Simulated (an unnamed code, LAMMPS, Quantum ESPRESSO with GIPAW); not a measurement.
# From 11B NMR to local structure in B12K6O21

The model is a borate glass of 39 atoms, B12K6O21, relaxed by DFT. Its 11B parameters were calculated by GIPAW (PBE, shifts against BF3·OEt2), field gradients by PAW.

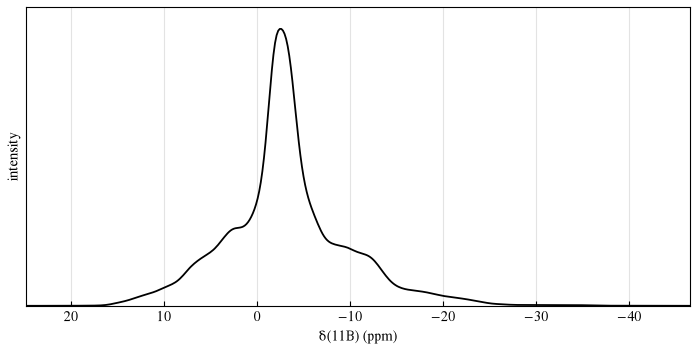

Simulated spectrum: 11B fast MAS, 7.05 T (96.3 MHz), central transition to second order, lines broadened by 1.8 ppm; rigid lattice, with dipolar and J couplings and satellite transitions left out. Well-separated maxima, weaker and overlapping ones left out (ppm: height): -2.5: 1.00.

```csv
line,δ_iso (ppm),span on the shift scale (ppm),|C_Q| (MHz),η_Q
1,18.0,35.8,2.82,0.42
2,13.9,21.9,2.45,0.22
3,13.7,67.5,2.12,0.91
4,12.8,80.3,2.20,0.71
5,10.2,12.5,2.26,0.24
6,9.3,26.1,2.14,0.44
7,8.8,34.8,1.99,0.57
8,8.1,14.2,2.21,0.09
9,0.6,20.0,1.00,0.80
10,-0.8,15.4,0.94,0.48
11,-1.8,7.3,0.18,0.23
12,-2.6,13.0,0.51,0.52
```

Which structural unit stands behind each line?

In the model: B[3]: lines 1, 2, 3, 4, 5, 6, 7, 8; B[4]: lines 9, 10, 11, 12. The classes stand apart in shift or in quadrupolar coupling.

| atom | surroundings | further | mean bond (Å) | bridge angle (°) | δ_iso (ppm) |
| --- | --- | --- | --- | --- | --- |
| B12 | B[3] | next 3 B | 1.394 | 130 | 18.0 |
| B8 | B[3] | next 3 B | 1.377 | 134 | 13.9 |
| B4 | B[3] | next 2 B | 1.394 | 149 | 13.7 |
| B1 | B[3] | next 2 B | 1.388 | 138 | 12.8 |
| B6 | B[3] | next 3 B | 1.371 | 142 | 10.2 |
| B5 | B[3] | next 3 B | 1.387 | 147 | 9.3 |
| B7 | B[3] | next 3 B | 1.384 | 151 | 8.8 |
| B11 | B[3] | next 3 B | 1.389 | 155 | 8.1 |
| B10 | B[4] | next 4 B | 1.505 | 142 | 0.6 |
| B2 | B[4] | next 4 B | 1.499 | 142 | -0.8 |
| B9 | B[4] | next 4 B | 1.495 | 137 | -1.8 |
| B3 | B[4] | next 4 B | 1.486 | 135 | -2.6 |

Higher coordination shields B: the mean shift drops by 13 ppm for each further neighbour. Planar BO3 has the far larger coupling (P_Q 2.4 against 0.7 MHz), which broadens its line and pulls it towards the narrow BO4 line, the more so the weaker the magnet. Over the 8 sites of class B[3], δ_iso falls with the mean bridging angle, by 0.31 ppm for each degree (correlation -0.82; few points, so a rough guide). The shares of structural units belong to this one small cell, cooled at 50 K/ps, and are not those of a real glass; strain and the lack of motion tend to raise C_Q of tetrahedral and modifier sites. The response used a single k-point, (¼, ¼, ¼). In tests on three oxide cells of about 25 atoms that left errors of 1 to 3.5 ppm on Si and Al, under 1 ppm on B, Li and H and 5 to 12 ppm on O (r.m.s., against a shifted 2×2×2 mesh); other nuclei were not tested. Spans missed by up to 10 ppm on Si and Al and by tens of ppm on O, so none are given for anions. The reference line of 11B has a scatter of 0.19 ppm.

Wall times in the study that this comes from, which may hold more runs than are used here (PBE, K2B4O7, 39 atoms), on shared hosts:

| program | run | k-mesh | cutoff | hardware | wall time |
| --- | --- | --- | --- | --- | --- |
| unnamed code | SCF and fields at the nuclei | 2×2×2 | 420 eV | 4 threads of Arm Neoverse V1 | 23 s |

Each time is that of one step. Some steps read the files of earlier runs, which need not all be listed here.

[Logs are printed without paths, hosts, clocks, repeated set-up lines and the standing remarks that a program may print on its own settings, such as how far it seeks lower states.]

[Hosts, paths, dates, database ids (printed as entryN), source tags and the programs' standing remarks are cut or masked in the printed files.]

[Where a shifted k mesh is named, it is that of the shielding runs; field gradients and relaxations by the unnamed code can have run on the unshifted mesh.]

[This study's Quantum ESPRESSO runs used a patched development version (8.0dev).]
